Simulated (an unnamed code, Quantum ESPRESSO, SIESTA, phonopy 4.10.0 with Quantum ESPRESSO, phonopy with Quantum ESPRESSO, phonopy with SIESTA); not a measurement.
**Rb3HO (Pm-3m): what a setting does to phonons from forces**

Wanted: convergence of finite-displacement phonons of Rb3HO (Pm-3m).

Main program and level: Quantum ESPRESSO 7.5; DFT PBEsol, plane waves, GBRV ultrasoft pseudopotentials (first level).

The structure was built from a prototype and need not be the compound's stable phase.

### Step 1. Starting point

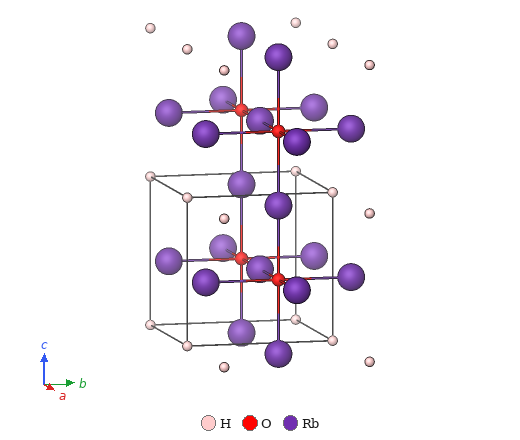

The starting structure, seen slightly off an axis (hydrogen pink, oxygen red, rubidium purple). 2×1×2 cells are drawn. Some periodic images of atoms are drawn too.

Structure file:

```cif
data_structure
_symmetry_space_group_name_H-M 'P 1'
_symmetry_Int_Tables_number 1
_cell_length_a 5.5480
_cell_length_b 5.5480
_cell_length_c 5.5480
_cell_angle_alpha 90.000
_cell_angle_beta 90.000
_cell_angle_gamma 90.000
_cell_volume 170.77
loop_
_atom_site_label
_atom_site_type_symbol
_atom_site_fract_x
_atom_site_fract_y
_atom_site_fract_z
_atom_site_occupancy
H1 H 0.00000 0.00000 0.00000 1
O2 O 0.50000 0.50000 0.50000 1
Rb3 Rb 0.50000 0.50000 0.00000 1
Rb4 Rb 0.50000 0.00000 0.50000 1
Rb5 Rb 0.00000 0.50000 0.50000 1
```

### Step 2. A first look

A cheap run with smearing and empty bands tells whether the crystal has a gap, which sets the smearing width and the k meshes later on.

This step: DFT PBEsol, scalar-relativistic, plane waves, PAW; PAW set soft_1 (unnamed code).

File input.yaml:

```yaml
crystal:
  lattice:
    - [5.548, 0.0, 0.0]
    - [0.0, 5.548, 0.0]
    - [0.0, 0.0, 5.548]
  atoms:
    - { symbol: H, position: [0.0, 0.0, 0.0] }
    - { symbol: O, position: [0.5, 0.5, 0.5] }
    - { symbol: Rb, position: [0.5, 0.5, 0.0] }
    - { symbol: Rb, position: [0.5, 0.0, 0.5] }
    - { symbol: Rb, position: [0.0, 0.5, 0.5] }
kpoints:
  mp_grid: { grid: [4, 4, 4] }
hamiltonian:
  xc: pbesol
  pseudopotentials: { kind: paw, paw: { folder: soft_1 }, xc_functional: pbe }
scf:
  occupations: { method: gaussian, width: 0.1 }
output:
  forces: true
  stress: true
  eigenvalues: true
```

The run is started by

```bash
$ dft run input.yaml --threads 4 --pin off --max-ram 9216MiB --backend cpu --events-out ev --progress --plain --runs-dir out
```

Numbers of over 12 decimals in the logs are rounded to 6 here.

Log:

```text
Engine: dft, x86_64-unknown-linux-gnu
Pseudopotentials: kind: paw
Pseudopotential: H, paw, valence charge 1, recommended cutoff 420 eV (normal), soft_1/H.paw
Pseudopotential: O, paw, valence charge 6, recommended cutoff 420 eV (normal), soft_1/O.paw
Pseudopotential: Rb, paw, valence charge 9, recommended cutoff 420 eV (normal), soft_1/Rb.paw
Functional definition: PBEsol
  exchange = pbesol_x
  correlation = pbesol_c
Crystal: 5 atoms, lattice volume = 170.769 Å³
Basis set: ecut = 420 eV, 3287 PW (Γ), exchange–correlation on 80×80×80 points (8 copies of the dense FFT grid, shifted against one another)
Bands: 22, of which v1, the nominal top of the filled ones, is band 17 counted from 1 (16 counted from 0)
Symmetry: 48 space group operations
Space group: Pm-3m (ITA 221), of the structure as read, at distance tolerance 5.5e-5 Å
k-points: 10 of 64
Non-local potential: H, projectors of the file, l = 0: 2, l = 1: 1
[...]
Σ components = -10227.689883   (vs F -10227.689883, Δ=0.00e0)
--- Forces (eV/Å), atoms counted from 1 ---
  atom   1  H     -0.00000000     0.00000000     0.00000000
  atom   2  O      0.00000000    -0.00000000     0.00000000
  atom   3  Rb    -0.00000000     0.00000000     0.00000000
  atom   4  Rb    -0.00000000     0.00000000     0.00000000
  atom   5  Rb     0.00000000     0.00000000    -0.00000000
  max |Σ_I F_I| component: 1.61e-29 eV/Å
--- Stress (GPa, compression-positive) ---
       -1.105728      -0.000000       0.000000
       -0.000000      -1.105728       0.000000
        0.000000       0.000000      -1.105728
  P = ⅓ Tr σ = -1.1057 GPa (-11.057 kbar)
--- Band table (eV; the first three rows and the last of 10) ---
  k-point 0: bands = [... 13 lower, 1.2106, 3.3401, 3.3401, 3.3401, 5.6422, 6.0596, 6.0596, 7.2190]
  k-point 1: bands = [... 13 lower, 1.4147, 2.9134, 3.2944, 3.2944, 5.0736, 6.2621, 6.5149, 7.1477]
  k-point 2: bands = [... 13 lower, 1.6576, 2.5440, 3.2517, 3.2517, 4.4729, 6.8066, 7.0486, 7.0486]
  k-point 9: bands = [... 13 lower, 1.7579, 2.2390, 2.2390, 2.2390, 6.8013, 6.8013, 6.8013, 7.0801]
[key lines of the parts left out:]
SCF converged after 10 iterations
Free energy (F): -10227.689883 eV
Fermi energy:    3.906571 eV
```

Wall time 2.8 s (4 threads of Intel Xeon at 2.50GHz (Skylake/Cascade Lake), shared host); peak memory 0.42 GiB.

Worked out from the results:

```yaml
pressure: -1.106 GPa
gap_on_the_k_mesh: 1.133 eV
volume_per_atom: 34.15 Å³
```

A gap of 1.1 eV opens on this mesh, so the crystal is taken as an insulator; the start stands at -1.1 GPa.

### Step 3. Relaxing the cell, Quantum ESPRESSO PBEsol

A level has its own equilibrium cell, which is sought here; levels that aren't relaxed below take the first one's cell. Plane waves with GBRV ultrasoft potentials: the basis doesn't move with the atoms and converges with the cutoff.

This step: DFT PBEsol, plane waves, GBRV ultrasoft pseudopotentials (Quantum ESPRESSO 7.5).

File relax.py:

```python
import os
import numpy as np
from ase.io import read, write
from ase.calculators.espresso import Espresso, EspressoProfile
from ase.constraints import FixSymmetry
from ase.optimize import BFGS
from ase.filters import FrechetCellFilter

def calculator(label):
    return Espresso(profile=EspressoProfile(command='mpirun -n 4 pw.x -nk 4', pseudo_dir=os.path.abspath('pseudo')), directory=label,
                    pseudopotentials={'H': 'H.upf', 'O': 'O.upf', 'Rb': 'Rb.upf'}, kpts=(4, 4, 4),
                    input_data=dict(ecutwfc=61.0, ecutrho=366.0, occupations='smearing', smearing='gaussian', degauss=0.002, conv_thr=1e-10,
                                    mixing_beta=0.7, electron_maxstep=200, tprnfor=True, tstress=True, disk_io='none'))

atoms = read('POSCAR')
atoms.set_constraint(FixSymmetry(atoms, symprec=1e-3))
atoms.calc = calculator('relax')
opt = BFGS(FrechetCellFilter(atoms), trajectory='relax.traj')
if not opt.run(fmax=0.002, steps=80):
    raise RuntimeError('relaxation not converged')
print('cell', atoms.cell.cellpar().round(4), 'volume per atom', round(atoms.get_volume() / len(atoms), 4))
```

File POSCAR:

```
H  O  Rb
 1.0000000000000000
     5.5480000000000000    0.0000000000000000    0.0000000000000000
     0.0000000000000000    5.5480000000000000    0.0000000000000000
     0.0000000000000000    0.0000000000000000    5.5480000000000000
 H   O   Rb 
   1   1   3
Direct
  0.0000000000000000  0.0000000000000000  0.0000000000000000
  0.5000000000000000  0.5000000000000000  0.5000000000000000
  0.5000000000000000  0.5000000000000000  0.0000000000000000
  0.5000000000000000  0.0000000000000000  0.5000000000000000
  0.0000000000000000  0.5000000000000000  0.5000000000000000
```

The run is started by

```bash
$ python relax.py
```

Log:

```text
[clock times left out]
Step          Energy          fmax
BFGS:    0    -2623.114779        0.236851
BFGS:    1    -2623.117140        0.231239
BFGS:    2    -2623.160227        0.032238
BFGS:    3    -2623.161020        0.003082
BFGS:    4    -2623.161027        0.000029
cell [ 5.4086  5.4086  5.4086 90.     90.     90.    ] volume per atom 31.6439
```

Relaxation path:

| step | energy less that of the first step (eV) | volume (Å³) |
| --- | --- | --- |
| 1 | 0.0000 | 170.77 |
| 2 | -0.0024 | 170.42 |
| 3 | -0.0454 | 156.75 |
| 4 | -0.0462 | 158.36 |
| 5 | -0.0462 | 158.22 |

| conventional cell, symmetrised | before | after | change |
| --- | --- | --- | --- |
| a (Å) | 5.548 | 5.409 | -2.5 % |
| b (Å) | 5.548 | 5.409 | -2.5 % |
| c (Å) | 5.548 | 5.409 | -2.5 % |
| volume (Å³/atom) | 34.15 | 31.64 | -7.3 % |

Final coordinates:

```
H O Rb
1.0
     5.40862    0.00000    0.00000
     0.00000    5.40862    0.00000
     0.00000    0.00000    5.40862
H O Rb
1 1 3
Direct
  0.00000 0.00000 0.00000
  0.50000 0.50000 0.50000
  0.50000 0.50000 0.00000
  0.50000 0.00000 0.50000
  0.00000 0.50000 0.50000
```

Numbers from this step:

| Property | Result |
| --- | --- |
| volume per atom | 31.64 Å³ |

The cutoff is raised for this step, since the stress converges more slowly than the forces and a low one would shrink the cell.

### Step 4. Forces on displaced atoms, Quantum ESPRESSO PBEsol (own cell)

At the zone centre all cells move alike, so single atoms of the unit cell are moved, by 0.02 Å along the few directions that symmetry leaves unlike. A plane-wave run of another program serves as the yardstick of the series.

File forces.py:

```python
import os
import numpy as np
from ase.io import read, write
from ase.calculators.espresso import Espresso, EspressoProfile
from glob import glob

def calculator(label):
    return Espresso(profile=EspressoProfile(command='mpirun -n 4 pw.x -nk 4', pseudo_dir=os.path.abspath('pseudo')), directory=label,
                    pseudopotentials={'H': 'H.upf', 'O': 'O.upf', 'Rb': 'Rb.upf'}, kpts=(4, 4, 4),
                    input_data=dict(ecutwfc=45.0, ecutrho=270.0, occupations='smearing', smearing='gaussian', degauss=0.002, conv_thr=1e-10,
                                    mixing_beta=0.7, electron_maxstep=200, tprnfor=True, tstress=False, disk_io='none'))

forces = []
for name in sorted(glob('POSCAR-*')):
    atoms = read(name, format='vasp')
    atoms.calc = calculator(name.replace('POSCAR', 'disp'))
    forces.append(atoms.get_forces())
    print(name, 'energy', round(atoms.get_potential_energy(), 6), 'eV  largest force', round(float(abs(forces[-1]).max()), 5), 'eV/A', flush=True)
np.save('forces.npy', np.array(forces))
```

File POSCAR:

```
H  O  Rb
 1.0000000000000000
     5.4086217999999979    0.0000000000000000    0.0000000000000000
     0.0000000000000000    5.4086217999999979    0.0000000000000000
     0.0000000000000000    0.0000000000000000    5.4086217999999979
 H   O   Rb 
   1   1   3
Direct
  0.0000000000000000  0.0000000000000000  0.0000000000000000
  0.4999999999999999  0.4999999999999999  0.4999999999999999
  0.4999999999999999  0.4999999999999999  0.0000000000000000
  0.4999999999999999  0.0000000000000000  0.4999999999999999
  0.0000000000000000  0.4999999999999999  0.4999999999999999
```

File displace.py:

```python
import phonopy
from phonopy.interface.calculator import read_crystal_structure, write_supercells_with_displacements

cell, info = read_crystal_structure('POSCAR', interface_mode='vasp')
ph = phonopy.Phonopy(cell, supercell_matrix=[1, 1, 1], primitive_matrix='P')
ph.generate_displacements(distance=0.02)
write_supercells_with_displacements('vasp', ph.supercell, ph.supercells_with_displacements)
ph.save('phonopy_disp.yaml')
print(len(ph.supercells_with_displacements), 'displaced supercells of', len(ph.supercell), 'atoms')
```

The run is started by

```bash
$ python displace.py
$ python forces.py
```

Log:

```text
POSCAR-001 energy -2623.15246 eV  largest force 0.00557 eV/A
POSCAR-002 energy -2623.15211 eV  largest force 0.03485 eV/A
POSCAR-003 energy -2623.152084 eV  largest force 0.05035 eV/A
```

The largest force components lie between 0.0056 and 0.050 eV/Å. The forces are taken at 45 Ry, well under the cutoff of the relaxation, so they carry a larger basis error.

### Step 5. From forces to phonons, Quantum ESPRESSO PBEsol (own cell)

Forces over shifts give the constants, symmetry fills in the rest, and the drift of the forces is removed so that the acoustic modes vanish at Γ.

File phonons.py:

```python
import numpy as np
import phonopy

ph = phonopy.load('phonopy_disp.yaml', produce_fc=False, is_nac=False)
f = np.load('forces.npy')
ph.forces = f - f.mean(axis=1, keepdims=True)
ph.produce_force_constants()
ph.symmetrize_force_constants()
ph.run_qpoints([[0, 0, 0]])
print('THz', np.round(ph.qpoints.frequencies[0], 3))
ph.set_irreps([0, 0, 0], degeneracy_tolerance=0.05)
ph.show_irreps()
```

The run is started by

```bash
$ python phonons.py
```

Log:

```text
THz [-4.656 -4.656 -4.656 -0.58  -0.58  -0.58  -0.    -0.     0.     3.922
  3.922  3.922  5.879  5.879  5.879]

-------------------------------
  Irreducible representations
-------------------------------
q-point: [0. 0. 0.]
Point group: m-3m
Point group at q-point: m-3m

Original rotation matrices:

     1         2         3         4         5         6
 --------  --------  --------  --------  --------  --------
  1  0  0  -1  0  0   0 -1  0   0  1  0  -1  0  0   1  0  0
  0  1  0   0 -1  0   1  0  0  -1  0  0   0 -1  0   0  1  0
  0  0  1   0  0 -1   0  0  1   0  0 -1   0  0  1   0  0 -1

     7         8         9        10        11        12
 --------  --------  --------  --------  --------  --------
  0  1  0   0 -1  0   1  0  0  -1  0  0   0 -1  0   0  1  0
 -1  0  0   1  0  0   0 -1  0   0  1  0  -1  0  0   1  0  0
  0  0  1   0  0 -1   0  0 -1   0  0  1   0  0 -1   0  0  1

    13        14        15        16        17        18
 --------  --------  --------  --------  --------  --------
 -1  0  0   1  0  0   0  1  0   0 -1  0   0  0  1   0  0 -1
  0  1  0   0 -1  0   1  0  0  -1  0  0   1  0  0  -1  0  0
  0  0 -1   0  0  1   0  0 -1   0  0  1   0  1  0   0 -1  0

    19        20        21        22        23        24
 --------  --------  --------  --------  --------  --------
  0  0  1   0  0 -1   0  0  1   0  0 -1   0  0  1   0  0 -1
  0 -1  0   0  1  0  -1  0  0   1  0  0   0  1  0   0 -1  0
  1  0  0  -1  0  0   0 -1  0   0  1  0  -1  0  0   1  0  0

    25        26        27        28        29        30
 --------  --------  --------  --------  --------  --------
  0  0 -1   0  0  1   0  0 -1   0  0  1   0  0 -1   0  0  1
  1  0  0  -1  0  0   0 -1  0   0  1  0  -1  0  0   1  0  0
  0 -1  0   0  1  0  -1  0  0   1  0  0   0  1  0   0 -1  0

    31        32        33        34        35        36
 --------  --------  --------  --------  --------  --------
  0  0 -1   0  0  1   0  1  0   0 -1  0   1  0  0  -1  0  0
[...]
37        38        39        40        41        42
 --------  --------  --------  --------  --------  --------
[...]
43        44        45        46        47        48
 --------  --------  --------  --------  --------  --------
[...]
Transformation matrix:

 1.000  0.000  0.000
 0.000  1.000  0.000
 0.000  0.000  1.000

Rotation matrices after transformation matrix:

     E         i        C4        S4       C4^2       sgh
 --------  --------  --------  --------  --------  --------
[...]
C4        S4       C4^2       sgh       C2        sgd
 --------  --------  --------  --------  --------  --------
[...]
C4^2       sgh       C2        sgd       C3        S6
 --------  --------  --------  --------  --------  --------
[...]
C2        sgd       C3        S6        C4        S4
 --------  --------  --------  --------  --------  --------
[...]
C3        S6        C2        sgd       C3        S6
 --------  --------  --------  --------  --------  --------
[...]
C4        S4        C3        S6        C4        S4
 --------  --------  --------  --------  --------  --------
[...]
0  1  0   0 -1  0   0  0  1   0  0 -1   0  0  1   0  0 -1
  1  0  0  -1  0  0   1  0  0  -1  0  0   0 -1  0   0  1  0

    C3        S6        C2        sgd       C3        S6
 --------  --------  --------  --------  --------  --------
  0 -1  0   0  1  0  -1  0  0   1  0  0   0 -1  0   0  1  0
  0  0  1   0  0 -1   0  0  1   0  0 -1   0  0 -1   0  0  1
 -1  0  0   1  0  0   0  1  0   0 -1  0   1  0  0  -1  0  0

    C2        sgd       C3        S6        C4        S4
 --------  --------  --------  --------  --------  --------
 -1  0  0   1  0  0   0  1  0   0 -1  0   1  0  0  -1  0  0
  0  0 -1   0  0  1   0  0 -1   0  0  1   0  0 -1   0  0  1
  0 -1  0   0  1  0  -1  0  0   1  0  0   0  1  0   0 -1  0

Character table:

  1 (  -4.656): T1u
    ( 3,   0.0) ( 3, 180.0) ( 1,   0.0) ( 1, 180.0) ( 1, 180.0) ( 1,   0.0)
    ( 1,   0.0) ( 1, 180.0) ( 1, 180.0) ( 1,   0.0) ( 1, 180.0) ( 1,   0.0)
    ( 1, 180.0) ( 1,   0.0) ( 1, 180.0) ( 1,   0.0) ( 0,   0.0) ( 0,   0.0)
    ( 1, 180.0) ( 1,   0.0) ( 0,   0.0) ( 0,   0.0) ( 1,   0.0) ( 1, 180.0)
    ( 0,   0.0) ( 0,   0.0) ( 1, 180.0) ( 1,   0.0) ( 0,   0.0) ( 0,   0.0)
    ( 1,   0.0) ( 1, 180.0) ( 0,   0.0) ( 0,   0.0) ( 1,   0.0) ( 1, 180.0)
    ( 0,   0.0) ( 0,   0.0) ( 1, 180.0) ( 1,   0.0) ( 0,   0.0) ( 0,   0.0)
    ( 1, 180.0) ( 1,   0.0) ( 0,   0.0) ( 0,   0.0) ( 1,   0.0) ( 1, 180.0)

  4 (  -0.580): T2u
    ( 3,   0.0) ( 3, 180.0) ( 1, 180.0) ( 1,   0.0) ( 1, 180.0) ( 1,   0.0)
    ( 1, 180.0) ( 1,   0.0) ( 1, 180.0) ( 1,   0.0) ( 1,   0.0) ( 1, 180.0)
    ( 1, 180.0) ( 1,   0.0) ( 1,   0.0) ( 1, 180.0) ( 0,   0.0) ( 0,   0.0)
    ( 1,   0.0) ( 1, 180.0) ( 0,   0.0) ( 0,   0.0) ( 1, 180.0) ( 1,   0.0)
    ( 0,   0.0) ( 0,   0.0) ( 1,   0.0) ( 1, 180.0) ( 0,   0.0) ( 0,   0.0)
    ( 1, 180.0) ( 1,   0.0) ( 0,   0.0) ( 0,   0.0) ( 1, 180.0) ( 1,   0.0)
    ( 0,   0.0) ( 0,   0.0) ( 1,   0.0) ( 1, 180.0) ( 0,   0.0) ( 0,   0.0)
    ( 1,   0.0) ( 1, 180.0) ( 0,   0.0) ( 0,   0.0) ( 1, 180.0) ( 1,   0.0)

  7 (  -0.000): T1u
[...]
10 (   3.922): T1u
[...]
13 (   5.879): T1u
    ( 3,   0.0) ( 3, 180.0) ( 1,   0.0) ( 1, 180.0) ( 1, 180.0) ( 1,   0.0)
    ( 1,   0.0) ( 1, 180.0) ( 1, 180.0) ( 1,   0.0) ( 1, 180.0) ( 1,   0.0)
    ( 1, 180.0) ( 1,   0.0) ( 1, 180.0) ( 1,   0.0) ( 0,   0.0) ( 0,   0.0)
    ( 1, 180.0) ( 1,   0.0) ( 0,   0.0) ( 0,   0.0) ( 1,   0.0) ( 1, 180.0)
    ( 0,   0.0) ( 0,   0.0) ( 1, 180.0) ( 1,   0.0) ( 0,   0.0) ( 0,   0.0)
    ( 1,   0.0) ( 1, 180.0) ( 0,   0.0) ( 0,   0.0) ( 1,   0.0) ( 1, 180.0)
    ( 0,   0.0) ( 0,   0.0) ( 1, 180.0) ( 1,   0.0) ( 0,   0.0) ( 0,   0.0)
    ( 1, 180.0) ( 1,   0.0) ( 0,   0.0) ( 0,   0.0) ( 1,   0.0) ( 1, 180.0)
```

Worked out from the results:

```yaml
highest_optical_zone_centre_mode_no_lo_to_term: 196.1 cm⁻¹
lowest_optical_zone_centre_mode: -155.3 cm⁻¹
```

No LO-TO term; unit eigenvectors of the mass-weighted matrix. Modes at Γ, with each element's share of the kinetic energy (negative means imaginary):

| mode | frequency (cm⁻¹) | symmetry | H % | O % | Rb % |
| --- | --- | --- | --- | --- | --- |
| 1 | -155.3 | T1u | 69 | 11 | 20 |
| 2 | -155.3 | T1u | 69 | 11 | 20 |
| 3 | -155.3 | T1u | 69 | 11 | 20 |
| 4 | -19.4 | T2u | 0 | 0 | 100 |
| 5 | -19.4 | T2u | 0 | 0 | 100 |
| 6 | -19.4 | T2u | 0 | 0 | 100 |
| 7 | 0.0 | T1u | 0 | 6 | 94 |
| 8 | 0.0 | T1u | 0 | 6 | 94 |
| 9 | 0.0 | T1u | 0 | 6 | 94 |
| 10 | 130.8 | T1u | 25 | 2 | 73 |
| 11 | 130.8 | T1u | 25 | 2 | 73 |
| 12 | 130.8 | T1u | 25 | 2 | 73 |
| 13 | 196.1 | T1u | 6 | 82 | 12 |
| 14 | 196.1 | T1u | 6 | 82 | 12 |
| 15 | 196.1 | T1u | 6 | 82 | 12 |

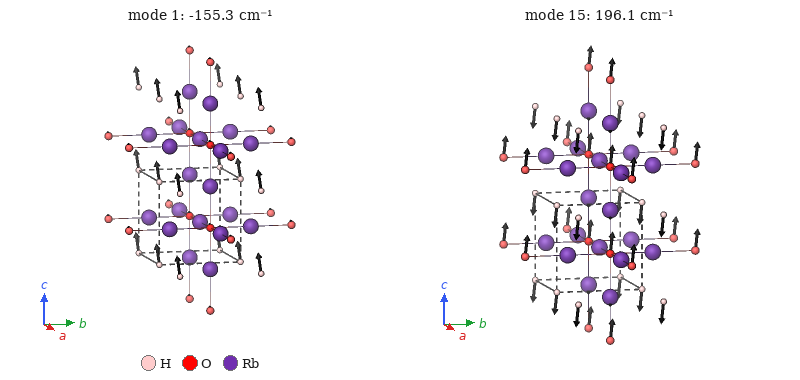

Displacement patterns of modes 1 and 15 at Γ; arrows are exaggerated. 2×1×2 cells are drawn. Some periodic images of atoms are drawn too.

The lowest optical mode at Γ is imaginary, 155i cm⁻¹.

### Step 6. Displaced cells, k mesh 5×5×5

Forces are sums over the zone, so the k mesh is scanned at a fixed cell. Strictly confined atomic orbitals (SZP) keep the basis small; forces then carry an error of the basis and a ripple from the real-space grid.

This step: DFT PBEsol, numerical atomic orbitals (SZP), PseudoDojo norm-conserving pseudopotentials converted to PSML (SIESTA 5.4.2).

File forces.py:

```python
import os
import numpy as np
from ase.io import read, write
from ase.units import Rydberg
from ase.calculators.siesta import Siesta
from ase.calculators.siesta.parameters import Species
from glob import glob

def calculator(label):
    return Siesta(label='siesta', directory=label, command='mpirun -n 4 siesta < PREFIX.fdf > PREFIX.out', xc='PBEsol', basis_set='SZP',
                  energy_shift=0.02 * Rydberg, mesh_cutoff=800 * Rydberg, spin='non-polarized', pseudo_path=os.path.abspath('pseudo'), symlink_pseudos=True,
                  species=[Species(symbol=e, basis_set='SZP', pseudopotential=e + '.psml') for e in ['H', 'O', 'Rb']],
                  fdf_arguments={'kgrid.MonkhorstPack': ['5 0 0 0.0', '0 5 0 0.0', '0 0 5 0.0'], 'SCF.DM.Tolerance': 1e-6, 'MaxSCFIterations': 200, 'SCF.MustConverge': True,
                                 'ElectronicTemperature': '0.01 eV', 'SCF.Mixer.Weight': 0.2, 'SCF.Mixer.History': 8, 'Diag.ParallelOverK': True,
                                 'Grid.CellSampling': ['0.5 0.5 0.0', '0.5 0.0 0.5', '0.0 0.5 0.5']})

forces = []
for name in sorted(glob('POSCAR-*')):
    atoms = read(name, format='vasp')
    atoms.calc = calculator(name.replace('POSCAR', 'disp'))
    forces.append(atoms.get_forces())
    print(name, 'energy', round(atoms.get_potential_energy(), 6), 'eV  largest force', round(float(abs(forces[-1]).max()), 5), 'eV/A', flush=True)
np.save('forces.npy', np.array(forces))
```

POSCAR is that of step 4.

displace.py is that of step 4.

The run is started by

```bash
$ python displace.py
$ python forces.py
```

Log:

```text
POSCAR-001 energy -2663.701102 eV  largest force 0.00648 eV/A
POSCAR-002 energy -2663.700258 eV  largest force 0.10266 eV/A
POSCAR-003 energy -2663.700591 eV  largest force 0.09379 eV/A
```

The largest force components lie between 0.0065 and 0.10 eV/Å.

(Continued in part 2 of 3.)

[Host names and launcher messages were left out of these logs when they were recorded.]

[Logs are printed without paths, hosts, clocks, repeated set-up lines and the standing remarks that a program may print on its own settings, such as how far it seeks lower states.]

[Hosts, paths, dates, database ids (printed as entryN), source tags and the programs' standing remarks are cut or masked in the printed files.]
